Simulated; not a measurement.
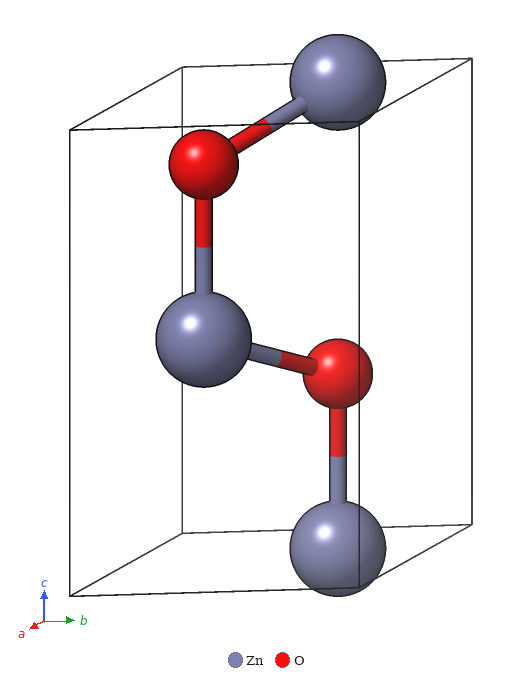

A ball-and-stick rendering, viewed slightly off an axis. Atoms at the boundary of the conventional unit cell (the box) are drawn once for each face, edge or corner they touch.

ZnO, space group P6_3mc (No. 186), a = 3.24 Å, b = 3.24 Å, c = 5.32 Å, α = 90.00°, β = 90.00°, γ = 120.00°.

Level of theory and settings: unnamed code, DFT, r2SCAN, plane waves, PAW, wavefunction cutoff 500 eV, k-grid 9×9×4, no spin polarisation.

### Does it come out as a metal, or with a gap?

A semiconductor at this level, with a gap of 1.18 eV, direct.

### Estimate ε∞.

ε∞ averages 4.4.

The starting point was a structure type filled with these elements by a generator (whether the compound takes this form wasn't checked). The cell was then strained or its atoms displaced on purpose. An electronic-structure calculation with the program was run on it.

Run time: the run behind this (4 atoms in its input) took 92 s on 2 threads of AMD EPYC 7R13 (Zen 3), with a peak memory of 1.3 GiB. The host was shared, so the time is rough. The program was a development build.
